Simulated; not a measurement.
**Geometry relaxation of Al4In4Sb7 (part 1 of 3)**

Al4In4Sb7 (P1, 15 atoms in the cell), computed with DFT PBE, scalar-relativistic, plane waves, PAW.

The structure was built on a prototype by a generator; it need not be a known phase. The run did not end well. It belongs to a series of runs on one base structure; here: 1 of 8 Sb atoms taken out at random, relaxed further on a centred mesh. Figures and captions count atoms from 1; the log counts them from 0 in places.

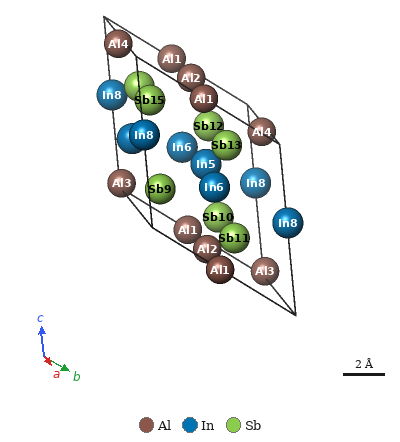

The input geometry (spheres-only view of the cell of the calculation, seen slightly off an axis; atoms are numbered from 1 in the order of the input). An atom can appear more than once, as a periodic image.

The input:
```yaml
crystal:
  lattice:
    - [0.1522390737, 8.9997351835, -0.1072611948]
    - [-8.8033001752, -0.1522390737, 0.0816711201]
    - [4.2676668448, -4.4997422402, 6.4549105294]
  atoms:
    - { symbol: Al, position: [0.0006337196, 0.4716812887, 0.9964398592] }
    - { symbol: Al, position: [0.507831025, 0.4951784384, 0.0140380638] }
    - { symbol: Al, position: [0.0357201403, 0.0065260217, 0.0374478747] }
    - { symbol: Al, position: [0.5336345411, 0.9747770731, 0.9522121178] }
    - { symbol: In, position: [0.5154959313, 0.5431441231, 0.535882006] }
    - { symbol: In, position: [0.9773593988, 0.4928071221, 0.484214084] }
    - { symbol: In, position: [0.4300376451, 0.0336479843, 0.4039076009] }
    - { symbol: In, position: [0.0014267731, 0.0056916018, 0.5449671324] }
    - { symbol: Sb, position: [0.8846372839, 0.1100283439, 0.255147366] }
    - { symbol: Sb, position: [0.3697902727, 0.6291443985, 0.2363235112] }
    - { symbol: Sb, position: [0.8739362505, 0.6269664055, 0.2321531956] }
    - { symbol: Sb, position: [0.3677723692, 0.6215249242, 0.7657886737] }
    - { symbol: Sb, position: [0.8959419344, 0.6298945219, 0.7804389075] }
    - { symbol: Sb, position: [0.3872835216, 0.1314589112, 0.7497303386] }
    - { symbol: Sb, position: [0.8390434502, 0.1051697035, 0.7614121567] }
  symmetry: { detect: false }
basis:
  ecutwfc: 420
kpoints:
  mp_grid: { grid: [3, 3, 3] }
hamiltonian:
  xc: pbe
scf:
  occupations: { method: gaussian, width: 0.1 }
  lower_state_search: "off"
output:
  forces: true
  stress: true
  eigenvalues: true
relax:
  adjacent_minimum: "off"
  f_tol: 0.04
  max_steps: 25
  cell: { stress_tol: 0.3 }
```

Run on 4 threads of Arm Neoverse V2, 24 GiB of memory available, shared host.

Launched with:
```bash
dft run input.yaml --threads 4 --pin off --max-ram 9216MiB --backend cpu --events-out ev --progress --plain --runs-dir out
```

What the program printed:
```
Engine: dft, aarch64-unknown-linux-gnu
Pseudopotentials: kind: paw
Pseudopotential: Al, paw, valence charge 3, recommended cutoff 420 eV (normal), Al.paw
Pseudopotential: In, paw, valence charge 13, recommended cutoff 420 eV (normal), In.paw
Pseudopotential: Sb, paw, valence charge 15, recommended cutoff 420 eV (normal), Sb.paw
Functional definition: PBE
  parameter kappa = 0.804
  parameter beta = 0.06672455060314922
  exchange = pbe_x(kappa = kappa, mu = beta*pi^2/3)
  correlation = pbe_c(beta = beta)
Crystal: 15 atoms, lattice volume = 510.130 Å³
Basis set: ecut = 420 eV, 9957 PW (Γ), exchange–correlation on 128×120×120 points (8 copies of the dense FFT grid, shifted against one another)
Bands: 102, of which v1, the nominal top of the filled ones, is band 85 counted from 1 (84 counted from 0)
Symmetry: 1 space group operations
k-points: 14 of 27 (time reversal used)
Non-local potential: Al, projectors of the file, l = 0: 2, l = 1: 2, l = 2: 1
Non-local potential: In, projectors of the file, l = 0: 2, l = 1: 2, l = 2: 2, l = 3: 2
Non-local potential: Sb, projectors of the file, l = 0: 2, l = 1: 2, l = 2: 2, l = 3: 2
PAW form: soft (Blöchl's): semilocal exchange-correlation on the pseudo side does not see the compensation charge
PAW one-centre angular grid: Al, 110 points (default); XC on 64 Gauss nodes
PAW one-centre angular grid: In, 590 points (default); XC on 64 Gauss nodes
PAW one-centre angular grid: Sb, 590 points (default); XC on 64 Gauss nodes
Initial density: superposition of atomic densities (neutral atoms: chi_scale 0, normalization atom), corrected by the library's trained network
Initial wavefunctions: pseudopotential atomic-orbital guess
Functional: x = pbe(κ = 0.804, μ = 0.2195149727645171), c = pbe(β = 0.06672455060314922)
SCF iter   1: F=—  HF=-69932.509862 eV  |F-HF|=—  |Δ(HF+E_count)|=         —  Δρ=1.80e-3  dr2=4.99e-2  ethr=1.77e-3  ⟨swp⟩=7.3  Hψ=5822  notcnv=0
preconditioner: auto → LDOS  [insulator: Δε(μ)=0.136 eV  Ē_g=10.990 eV  σ=0.100 eV  W_gap=0.65  n_scr=110 (ndim 8)  ℏωp=16.4 eV  f_vac=0.051  D(μ)=2.49/eV (n_scr^D=8)  ε∞_Penn≈3.2  β→1.0]
SCF iter   2: F=—  HF=-69932.502529 eV  |F-HF|=—  |Δ(HF+E_count)|=   7.33e-3  Δρ=1.54e-3  dr2=4.25e-2  ethr=2.95e-5  ⟨swp⟩=2.0  Hψ=2555  notcnv=0  defer=46
SCF iter   3: F=—  HF=-69932.492644 eV  |F-HF|=—  |Δ(HF+E_count)|=   9.88e-3  Δρ=5.45e-4  dr2=6.24e-3  ethr=2.51e-5  ⟨swp⟩=2.0  Hψ=1909  notcnv=0  defer=46
SCF iter   4: F=—  HF=-69932.491532 eV  |F-HF|=—  |Δ(HF+E_count)|=   1.11e-3  Δρ=1.93e-4  dr2=4.90e-4  ethr=3.69e-6  ⟨swp⟩=2.0  Hψ=2187  notcnv=0  defer=46
SCF iter   5: F=—  HF=-69932.491484 eV  |F-HF|=—  |Δ(HF+E_count)|=   4.76e-5  Δρ=7.81e-5  dr2=7.59e-5  ethr=2.90e-7  ⟨swp⟩=2.1  Hψ=2106  notcnv=0  defer=46
SCF iter   6: F=—  HF=-69932.491226 eV  |F-HF|=—  |Δ(HF+E_count)|=   2.58e-4  Δρ=4.09e-5  dr2=2.33e-5  ethr=4.49e-8  ⟨swp⟩=2.0  Hψ=2207  notcnv=0
SCF iter   7: F=—  HF=-69932.491225 eV  |F-HF|=—  |Δ(HF+E_count)|=   1.00e-6  Δρ=1.88e-5  dr2=4.76e-6  ethr=1.38e-8  ⟨swp⟩=2.0  Hψ=2063  notcnv=0
SCF iter   8: F=—  HF=-69932.491225 eV  |F-HF|=—  |Δ(HF+E_count)|=   3.35e-7  Δρ=8.42e-6  dr2=9.84e-7  ethr=2.81e-9  ⟨swp⟩=2.0  Hψ=1600  notcnv=0
SCF iter   9: F=—  HF=-69932.491225 eV  |F-HF|=—  |Δ(HF+E_count)|=   2.00e-8  Δρ=3.57e-6  dr2=1.77e-7  ethr=5.82e-10  ⟨swp⟩=2.0  Hψ=1599  notcnv=0
SCF iter  10: F=-69932.491225 eV  HF=-69932.491225 eV  |F-HF|=5.37e-9  |Δ(HF+E_count)|=   4.83e-9  Δρ=1.48e-6  dr2=2.39e-8  ethr=5.92e-11  ⟨swp⟩=11.6  Hψ=6352  notcnv=0
SCF 1 converged in 10 iterations: F = -69932.491225 eV  dr2 = 2.39e-8
  greatest PAW one-centre occupation: 0.995 electrons in one spin orbital (limit 2), on the Sb atom at site 14 (counted from 0), in its partial waves of l = 2
relax step   1: F+E_penalty+E_count = -69932.49122504 eV  Δ(F+E_penalty+E_count) = +0.000e0 eV  max|allowed force component| = 1.204e-1 eV/Å  Δτ_max = 0.0000 Å  P = +0.131 GPa  Ω = 510.130 Å³  (10 SCF iters, dr2 threshold 1.00e-7 eV, accepted)
Crystal: 15 atoms, lattice volume = 514.600 Å³
Basis set: ecut = 420 eV, 10039 PW (Γ), exchange–correlation on 128×120×120 points (8 copies of the dense FFT grid, shifted against one another)
Initial density: handed on by an earlier stage of this run
Initial wavefunctions: those handed on with the density
iter 1 solved again at ethr=1.43e-5 eV; its pass at ethr=3.10e-3 eV (dr2=2.42e-2 eV) is discarded
SCF iter   1: F=—  HF=-69932.545627 eV  |F-HF|=—  |Δ(HF+E_count)|=         —  Δρ=2.55e-3  dr2=2.49e-2  ethr=1.43e-5  ⟨swp⟩=2.4  Hψ=7581  notcnv=0
preconditioner: auto → LDOS  [insulator: Δε(μ)=0.115 eV  Ē_g=10.979 eV  σ=0.100 eV  W_gap=0.57  n_scr=112 (ndim 8)  ℏωp=16.3 eV  f_vac=0.051  D(μ)=2.61/eV (n_scr^D=8)  ε∞_Penn≈3.2  β→1.0]
SCF iter   2: F=—  HF=-69932.547601 eV  |F-HF|=—  |Δ(HF+E_count)|=   1.97e-3  Δρ=1.25e-3  dr2=1.91e-2  ethr=1.43e-5  ⟨swp⟩=2.0  Hψ=2613  notcnv=0
SCF iter   3: F=—  HF=-69932.543881 eV  |F-HF|=—  |Δ(HF+E_count)|=   3.72e-3  Δρ=5.43e-4  dr2=7.43e-3  ethr=1.13e-5  ⟨swp⟩=2.0  Hψ=2612  notcnv=0
SCF iter   4: F=—  HF=-69932.542310 eV  |F-HF|=—  |Δ(HF+E_count)|=   1.57e-3  Δρ=2.03e-4  dr2=3.74e-4  ethr=4.40e-6  ⟨swp⟩=2.0  Hψ=1656  notcnv=0
SCF iter   5: F=—  HF=-69932.541965 eV  |F-HF|=—  |Δ(HF+E_count)|=   3.45e-4  Δρ=5.08e-5  dr2=3.04e-5  ethr=2.21e-7  ⟨swp⟩=2.0  Hψ=2120  notcnv=0
SCF iter   6: F=—  HF=-69932.541963 eV  |F-HF|=—  |Δ(HF+E_count)|=   1.80e-6  Δρ=2.25e-5  dr2=8.09e-6  ethr=1.80e-8  ⟨swp⟩=2.0  Hψ=2123  notcnv=0
SCF iter   7: F=—  HF=-69932.541962 eV  |F-HF|=—  |Δ(HF+E_count)|=   7.22e-7  Δρ=1.07e-5  dr2=1.92e-6  ethr=4.78e-9  ⟨swp⟩=2.8  Hψ=2466  notcnv=0
SCF iter   8: F=-69932.541962 eV  HF=-69932.541962 eV  |F-HF|=2.49e-7  |Δ(HF+E_count)|=   2.83e-7  Δρ=5.32e-6  dr2=4.03e-7  ethr=6.31e-10  ⟨swp⟩=8.1  Hψ=5892  notcnv=0
SCF 2 converged in 8 iterations: F = -69932.541962 eV  dr2 = 4.03e-7
relax step   2: F+E_penalty+E_count = -69932.54196166 eV  Δ(F+E_penalty+E_count) = -5.074e-2 eV  max|allowed force component| = 1.467e-1 eV/Å  Δτ_max = 0.0927 Å  P = -0.117 GPa  Ω = 514.600 Å³  energy of the carried Pulay correction = -8.269e-4 eV  (8 SCF iters, dr2 threshold 1.07e-6 eV, accepted)
Crystal: 15 atoms, lattice volume = 513.769 Å³
Basis set: ecut = 420 eV, 10031 PW (Γ), exchange–correlation on 128×120×120 points (8 copies of the dense FFT grid, shifted against one another)
iter 1 solved again at ethr=9.21e-6 eV; its pass at ethr=3.10e-3 eV (dr2=1.56e-2 eV) is discarded
SCF iter   1: F=—  HF=-69932.563393 eV  |F-HF|=—  |Δ(HF+E_count)|=         —  Δρ=1.93e-3  dr2=1.56e-2  ethr=9.21e-6  ⟨swp⟩=2.0  Hψ=6800  notcnv=0
preconditioner: auto → LDOS  [insulator: Δε(μ)=0.107 eV  Ē_g=10.988 eV  σ=0.100 eV  W_gap=0.54  n_scr=112 (ndim 8)  ℏωp=16.3 eV  f_vac=0.050  D(μ)=3.07/eV (n_scr^D=14)  ε∞_Penn≈3.2  β→1.0]
SCF iter   2: F=—  HF=-69932.563541 eV  |F-HF|=—  |Δ(HF+E_count)|=   1.48e-4  Δρ=1.07e-3  dr2=1.18e-2  ethr=9.21e-6  ⟨swp⟩=2.0  Hψ=2124  notcnv=0
SCF iter   3: F=—  HF=-69932.560554 eV  |F-HF|=—  |Δ(HF+E_count)|=   2.99e-3  Δρ=3.56e-4  dr2=2.58e-3  ethr=7.00e-6  ⟨swp⟩=2.3  Hψ=2315  notcnv=0
SCF iter   4: F=—  HF=-69932.560001 eV  |F-HF|=—  |Δ(HF+E_count)|=   5.53e-4  Δρ=1.30e-4  dr2=1.85e-4  ethr=1.53e-6  ⟨swp⟩=2.0  Hψ=2051  notcnv=0
SCF iter   5: F=—  HF=-69932.559679 eV  |F-HF|=—  |Δ(HF+E_count)|=   3.22e-4  Δρ=4.25e-5  dr2=2.75e-5  ethr=1.10e-7  ⟨swp⟩=2.0  Hψ=2121  notcnv=0
SCF iter   6: F=—  HF=-69932.559677 eV  |F-HF|=—  |Δ(HF+E_count)|=   1.90e-6  Δρ=2.32e-5  dr2=8.94e-6  ethr=1.63e-8  ⟨swp⟩=2.0  Hψ=2123  notcnv=0
SCF iter   7: F=—  HF=-69932.559676 eV  |F-HF|=—  |Δ(HF+E_count)|=   1.28e-6  Δρ=1.01e-5  dr2=1.61e-6  ethr=5.29e-9  ⟨swp⟩=2.0  Hψ=1674  notcnv=0
SCF iter   8: F=-69932.559676 eV  HF=-69932.559676 eV  |F-HF|=2.32e-7  |Δ(HF+E_count)|=   2.22e-7  Δρ=5.16e-6  dr2=3.80e-7  ethr=7.96e-10  ⟨swp⟩=7.4  Hψ=5804  notcnv=0
SCF 3 converged in 8 iterations: F = -69932.559676 eV  dr2 = 3.80e-7
relax step   3: F+E_penalty+E_count = -69932.55967552 eV  Δ(F+E_penalty+E_count) = -1.771e-2 eV  max|allowed force component| = 7.686e-2 eV/Å  Δτ_max = 0.0801 Å  P = -0.060 GPa  Ω = 513.769 Å³  energy of the carried Pulay correction = -6.737e-4 eV  (8 SCF iters, dr2 threshold 1.34e-6 eV, accepted)
Crystal: 15 atoms, lattice volume = 513.406 Å³
Basis set: ecut = 420 eV, 10009 PW (Γ), exchange–correlation on 128×120×120 points (8 copies of the dense FFT grid, shifted against one another)
iter 1 solved again at ethr=1.68e-5 eV; its pass at ethr=3.10e-3 eV (dr2=2.84e-2 eV) is discarded
SCF iter   1: F=—  HF=-69932.580505 eV  |F-HF|=—  |Δ(HF+E_count)|=         —  Δρ=2.16e-3  dr2=2.95e-2  ethr=1.68e-5  ⟨swp⟩=2.0  Hψ=5976  notcnv=0
preconditioner: auto → LDOS  [metal: Δε(μ)=0.012 eV  Ē_g=10.995 eV  σ=0.100 eV  W_gap=0.07  n_scr=112 (ndim 8)  ℏωp=16.3 eV  f_vac=0.050  D(μ)=4.01/eV (n_scr^D=14)  β→1.0]
SCF iter   2: F=—  HF=-69932.577957 eV  |F-HF|=—  |Δ(HF+E_count)|=   2.55e-3  Δρ=1.20e-3  dr2=1.24e-2  ethr=1.68e-5  ⟨swp⟩=2.0  Hψ=2124  notcnv=0
SCF iter   3: F=—  HF=-69932.574863 eV  |F-HF|=—  |Δ(HF+E_count)|=   3.09e-3  Δρ=4.76e-4  dr2=3.14e-3  ethr=7.34e-6  ⟨swp⟩=2.1  Hψ=2194  notcnv=0
SCF iter   4: F=—  HF=-69932.574192 eV  |F-HF|=—  |Δ(HF+E_count)|=   6.72e-4  Δρ=2.19e-4  dr2=7.00e-4  ethr=1.86e-6  ⟨swp⟩=2.0  Hψ=2290  notcnv=0
SCF iter   5: F=—  HF=-69932.574053 eV  |F-HF|=—  |Δ(HF+E_count)|=   1.38e-4  Δρ=8.66e-5  dr2=1.46e-4  ethr=4.14e-7  ⟨swp⟩=2.0  Hψ=2122  notcnv=0
SCF iter   6: F=—  HF=-69932.573721 eV  |F-HF|=—  |Δ(HF+E_count)|=   3.33e-4  Δρ=4.03e-5  dr2=2.04e-5  ethr=8.62e-8  ⟨swp⟩=2.0  Hψ=2123  notcnv=0
SCF iter   7: F=—  HF=-69932.573718 eV  |F-HF|=—  |Δ(HF+E_count)|=   2.65e-6  Δρ=1.47e-5  dr2=2.59e-6  ethr=1.21e-8  ⟨swp⟩=2.9  Hψ=2598  notcnv=0
SCF iter   8: F=—  HF=-69932.573718 eV  |F-HF|=—  |Δ(HF+E_count)|=   1.96e-7  Δρ=8.13e-6  dr2=1.08e-6  ethr=1.53e-9  ⟨swp⟩=2.0  Hψ=2333  notcnv=0
SCF iter   9: F=-69932.573718 eV  HF=-69932.573718 eV  |F-HF|=9.94e-8  |Δ(HF+E_count)|=   1.19e-7  Δρ=3.56e-6  dr2=1.73e-7  ethr=2.18e-10  ⟨swp⟩=4.8  Hψ=5972  notcnv=0
SCF 4 converged in 9 iterations: F = -69932.573718 eV  dr2 = 1.73e-7
relax step   4: F+E_penalty+E_count = -69932.57371818 eV  Δ(F+E_penalty+E_count) = -1.404e-2 eV  max|allowed force component| = 8.776e-2 eV/Å  Δτ_max = 0.1064 Å  P = -0.009 GPa  Ω = 513.406 Å³  energy of the carried Pulay correction = -6.066e-4 eV  (9 SCF iters, dr2 threshold 3.69e-7 eV, accepted)
Crystal: 15 atoms, lattice volume = 512.860 Å³
iter 1 solved again at ethr=6.42e-5 eV; its pass at ethr=3.10e-3 eV (dr2=1.08e-1 eV) is discarded
SCF iter   1: F=—  HF=-69932.638662 eV  |F-HF|=—  |Δ(HF+E_count)|=         —  Δρ=3.73e-3  dr2=1.11e-1  ethr=6.42e-5  ⟨swp⟩=1.8  Hψ=6180  notcnv=0
preconditioner: auto → LDOS  [insulator: Δε(μ)=0.116 eV  Ē_g=10.998 eV  σ=0.100 eV  W_gap=0.57  n_scr=112 (ndim 8)  ℏωp=16.3 eV  f_vac=0.050  D(μ)=3.09/eV (n_scr^D=14)  ε∞_Penn≈3.2  β→1.0]
SCF iter   2: F=—  HF=-69932.625281 eV  |F-HF|=—  |Δ(HF+E_count)|=   1.34e-2  Δρ=2.07e-3  dr2=3.56e-2  ethr=6.42e-5  ⟨swp⟩=2.0  Hψ=2359  notcnv=0
SCF iter   3: F=—  HF=-69932.616694 eV  |F-HF|=—  |Δ(HF+E_count)|=   8.59e-3  Δρ=8.52e-4  dr2=1.01e-2  ethr=2.10e-5  ⟨swp⟩=2.0  Hψ=2613  notcnv=0
SCF iter   4: F=—  HF=-69932.614626 eV  |F-HF|=—  |Δ(HF+E_count)|=   2.07e-3  Δρ=3.98e-4  dr2=2.22e-3  ethr=5.99e-6  ⟨swp⟩=2.0  Hψ=2121  notcnv=0
SCF iter   5: F=—  HF=-69932.614155 eV  |F-HF|=—  |Δ(HF+E_count)|=   4.71e-4  Δρ=1.33e-4  dr2=3.36e-4  ethr=1.31e-6  ⟨swp⟩=2.0  Hψ=2037  notcnv=0
SCF iter   6: F=—  HF=-69932.613777 eV  |F-HF|=—  |Δ(HF+E_count)|=   3.78e-4  Δρ=6.42e-5  dr2=4.84e-5  ethr=1.99e-7  ⟨swp⟩=2.0  Hψ=2027  notcnv=0
SCF iter   7: F=—  HF=-69932.613771 eV  |F-HF|=—  |Δ(HF+E_count)|=   6.07e-6  Δρ=2.17e-5  dr2=6.18e-6  ethr=2.87e-8  ⟨swp⟩=2.0  Hψ=1981  notcnv=0
SCF iter   8: F=—  HF=-69932.613772 eV  |F-HF|=—  |Δ(HF+E_count)|=   3.03e-7  Δρ=1.16e-5  dr2=2.31e-6  ethr=3.66e-9  ⟨swp⟩=2.0  Hψ=2336  notcnv=0
SCF iter   9: F=-69932.613771 eV  HF=-69932.613771 eV  |F-HF|=1.57e-7  |Δ(HF+E_count)|=   2.54e-7  Δρ=4.85e-6  dr2=3.14e-7  ethr=2.85e-10  ⟨swp⟩=5.9  Hψ=6460  notcnv=0
SCF 5 converged in 9 iterations: F = -69932.613771 eV  dr2 = 3.14e-7
relax step   5: F+E_penalty+E_count = -69932.61377112 eV  Δ(F+E_penalty+E_count) = -4.005e-2 eV  max|allowed force component| = 1.280e-1 eV/Å  Δτ_max = 0.1997 Å  P = -0.003 GPa  Ω = 512.860 Å³  energy of the carried Pulay correction = -5.058e-4 eV  (9 SCF iters, dr2 threshold 4.81e-7 eV, accepted)
Crystal: 15 atoms, lattice volume = 512.773 Å³
Basis set: ecut = 420 eV, 10015 PW (Γ), exchange–correlation on 128×120×120 points (8 copies of the dense FFT grid, shifted against one another)
iter 1 solved again at ethr=3.36e-5 eV; its pass at ethr=3.10e-3 eV (dr2=5.67e-2 eV) is discarded
SCF iter   1: F=—  HF=-69932.679097 eV  |F-HF|=—  |Δ(HF+E_count)|=         —  Δρ=3.34e-3  dr2=5.78e-2  ethr=3.36e-5  ⟨swp⟩=2.1  Hψ=6396  notcnv=0
preconditioner: auto → LDOS  [insulator: Δε(μ)=0.120 eV  Ē_g=10.985 eV  σ=0.100 eV  W_gap=0.60  n_scr=112 (ndim 8)  ℏωp=16.3 eV  f_vac=0.051  D(μ)=2.79/eV (n_scr^D=12)  ε∞_Penn≈3.2  β→1.0]
SCF iter   2: F=—  HF=-69932.675237 eV  |F-HF|=—  |Δ(HF+E_count)|=   3.86e-3  Δρ=1.90e-3  dr2=2.80e-2  ethr=3.36e-5  ⟨swp⟩=2.0  Hψ=2321  notcnv=0
SCF iter   3: F=—  HF=-69932.666914 eV  |F-HF|=—  |Δ(HF+E_count)|=   8.32e-3  Δρ=5.77e-4  dr2=4.09e-3  ethr=1.66e-5  ⟨swp⟩=2.2  Hψ=2327  notcnv=0
SCF iter   4: F=—  HF=-69932.665970 eV  |F-HF|=—  |Δ(HF+E_count)|=   9.44e-4  Δρ=1.98e-4  dr2=6.04e-4  ethr=2.42e-6  ⟨swp⟩=2.0  Hψ=2507  notcnv=0
SCF iter   5: F=—  HF=-69932.665598 eV  |F-HF|=—  |Δ(HF+E_count)|=   3.72e-4  Δρ=7.97e-5  dr2=1.07e-4  ethr=3.57e-7  ⟨swp⟩=2.0  Hψ=2304  notcnv=0
SCF iter   6: F=—  HF=-69932.665589 eV  |F-HF|=—  |Δ(HF+E_count)|=   9.24e-6  Δρ=4.23e-5  dr2=2.24e-5  ethr=6.36e-8  ⟨swp⟩=2.0  Hψ=1954  notcnv=0
SCF iter   7: F=—  HF=-69932.665586 eV  |F-HF|=—  |Δ(HF+E_count)|=   2.30e-6  Δρ=1.49e-5  dr2=2.69e-6  ethr=1.33e-8  ⟨swp⟩=2.4  Hψ=2117  notcnv=0
SCF iter   8: F=-69932.665586 eV  HF=-69932.665586 eV  |F-HF|=2.88e-7  |Δ(HF+E_count)|=   2.41e-7  Δρ=6.06e-6  dr2=5.28e-7  ethr=6.06e-10  ⟨swp⟩=8.4  Hψ=6381  notcnv=0
SCF 6 converged in 8 iterations: F = -69932.665586 eV  dr2 = 5.28e-7
  greatest PAW one-centre occupation: 0.995 electrons in one spin orbital (limit 2), on the Sb atom at site 9 (counted from 0), in its partial waves of l = 2
relax step   6: F+E_penalty+E_count = -69932.66558595 eV  Δ(F+E_penalty+E_count) = -5.181e-2 eV  max|allowed force component| = 1.581e-1 eV/Å  Δτ_max = 0.1953 Å  P = -0.021 GPa  Ω = 512.773 Å³  energy of the carried Pulay correction = -4.898e-4 eV  (8 SCF iters, dr2 threshold 1.02e-6 eV, accepted)
```

Cost: the PBE cell relaxation behind this (15 atoms in its input) was stopped at its time limit after 5.7 min of wall time on 4 threads of Arm Neoverse V2. The machine was shared, and the program was a development build.
